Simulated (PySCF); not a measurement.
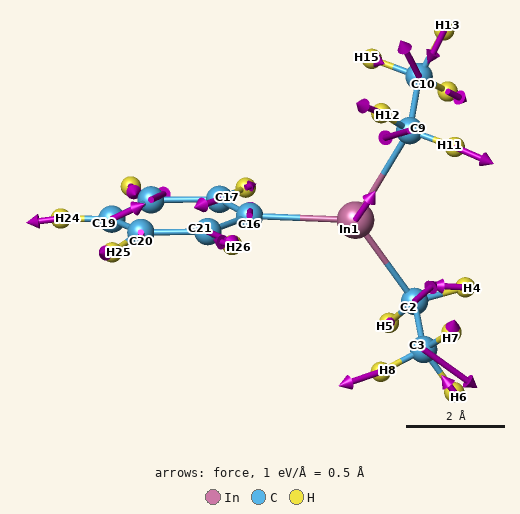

Starting geometry of C₁₀H₁₅In with the computed forces as purple arrows. Style: ball-and-stick. Shown face on.

The start comes from GFN2-xTB. Its atoms were then displaced at random by about 0.03 Å.

Computed with PBE0-D3(BJ)/def2-SVP geometry optimisation, gas phase in PySCF. 

**What follows when this structure is relaxed?**

It isn't relaxed: the largest force vector, on a C atom, is 3.38 eV/Å. The final displacements have little in common with the starting forces (cosine between the two patterns 0.02). The energy falls by 0.996 eV in 23 geometry steps. An H atom moves most after the best rigid fit: 2.52 Å. By element the largest moves are H 2.52 Å, C 1.38 Å, In 0.22 Å. Near-neighbour distances that change, for instance: C–In 2.400 → 2.183 Å, C–H 1.166 → 1.104 Å, C–H 1.051 → 1.101 Å, C–H 1.140 → 1.093 Å. Among the angles between lasting bonds that change: C–In–C 118.6° → 127.4°, C–In–C 124.1° → 116.4°, In–C–H 115.2° → 108.8°. Among other motions, torsion angles change about C–In by about 75°, C–In by about 20°. The run took 13 min on 2 threads of AMD EPYC 7R43 64-Core Processor, on a shared host.
